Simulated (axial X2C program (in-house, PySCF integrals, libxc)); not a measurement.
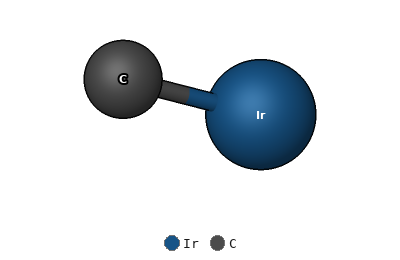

The molecule at the reference distance of 1.671 Å.

## Relativistic diatomic calculation for IrC

- system: IrC, single determinant with M_S = 1/2 and |Λ| = 2 (not the lowest found).
- method: PBE0, spin-free X2C-1e, Ir dyall-cv3z, C dyall-v3z (cores contracted) (axial X2C program (in-house, PySCF integrals, libxc))

**Input file**
```
{"zs": [77, 6], "q": 0, "bas": ["dyall-cv3z", "dyall-v3z"], "levels": ["PBE0", "HF", "PBE50"], "cc": true, "r0": 1.82, "thr": -2.0, "nmax": 90, "npts": 10, "nst": 2, "ntry": 6}
```

The line is the task of a batch: nuclear charges, charge, bases, the levels to run, a first guess of the distance and further settings. This report covers PBE0 without spin-orbit coupling. The log is that of the reference distance 1.671 Å, started from orbitals converged before.

The run was one of a batch that the task file lists, launched with:
```bash
python <driver script> task.json out
```

**Log**
```
spin-free X2C-1e  PBE0
basis functions 220  fitting functions 1137  grid points 5074
iter        total energy     max residual
   1     -17867.542636952     6.98e-05
   2     -17867.542637000     8.30e-05
   3     -17867.542637032     6.31e-05
   4     -17867.542637075     2.60e-05
   5     -17867.542637076     2.27e-05
   6     -17867.542637081     2.98e-06
converged
one-electron -24788.35949336  Coulomb 7132.54291148  exact exchange -88.09632233  xc functional -269.93725617  nuclear repulsion 146.30752331
```

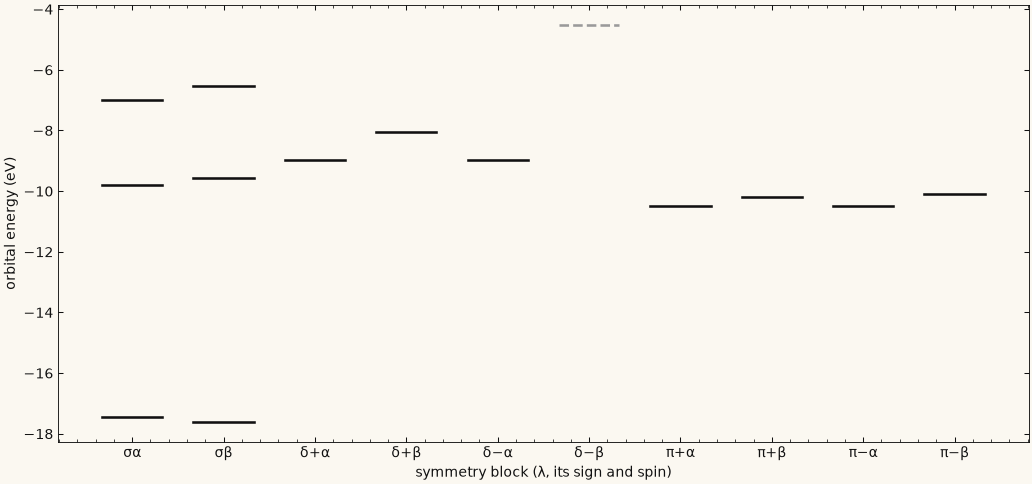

Orbital energies near the frontier at 1.67 Å, filled (solid) and empty (dashed); a label such as π−α means λ = −1 and α spin. The highest filled orbital (σβ; 52 % Ir s, 26 % C p) lies at −6.55 eV, the lowest empty one (δ−β; 99 % Ir d) at −4.53 eV.

**Outcome**

| quantity | value |
| --- | --- |
| outcome | not converged in a step after the SCF shown |
| largest ⟨S²⟩ along the curve | 0.77 |
| hardware | 1 thread of Arm Neoverse V2, 24 GiB of memory available, shared host |
| wall time | 9.1 s |
| peak memory | 0.86 GiB |

**Diagnosis**

The SCF whose log is shown converged, but a later step did not. The run therefore gave no full result.
